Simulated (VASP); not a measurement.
```cif
data_structure
_symmetry_space_group_name_H-M 'P 1'
_symmetry_Int_Tables_number 1
_cell_length_a 4.0817
_cell_length_b 4.0817
_cell_length_c 4.0817
_cell_angle_alpha 90.000
_cell_angle_beta 90.000
_cell_angle_gamma 90.000
_cell_volume 68.00
loop_
_atom_site_label
_atom_site_type_symbol
_atom_site_fract_x
_atom_site_fract_y
_atom_site_fract_z
_atom_site_occupancy
Ag1 Ag 0.00000 0.00000 0.00000 1
Ag2 Ag 0.50000 0.50000 0.00000 1
Ag3 Ag 0.50000 0.00000 0.50000 1
Ag4 Ag 0.00000 0.50000 0.50000 1
```

Space group Fm-3m; a generated structure, not necessarily the stable one.

Method: Kohn-Sham DFT of a periodic cell, r2SCAN with rVV10, VASP PAW PBE potentials, recommended (VASP).

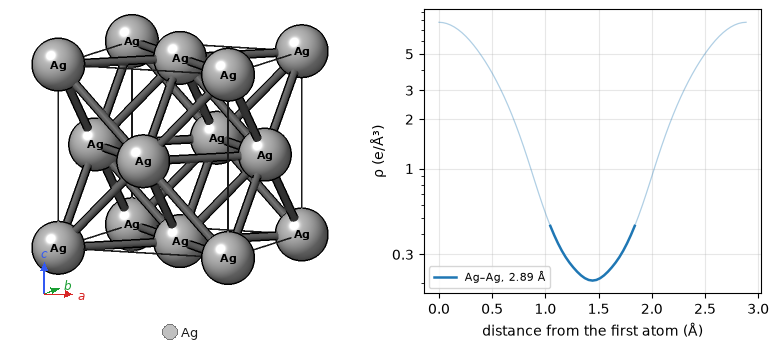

Ag. Valence charge density (pseudo) along straight lines between neighbouring atoms. Thin, pale parts lie inside the atomic spheres. The structure is drawn too.

In a PAW calculation such maps are meaningful between the atoms, not at the nuclei.

**What can be read from the curves?**

Ag–Ag (2.89 Å): ρ at the midpoint is about 0.21 e/Å³.

Time and hardware: the VASP run behind this took 53 s on one MPI rank of Intel Xeon 6975P-C (Granite Rapids). Launch command: `mpirun -np 1 vasp_std > vasp.out`. The host was shared with other jobs.
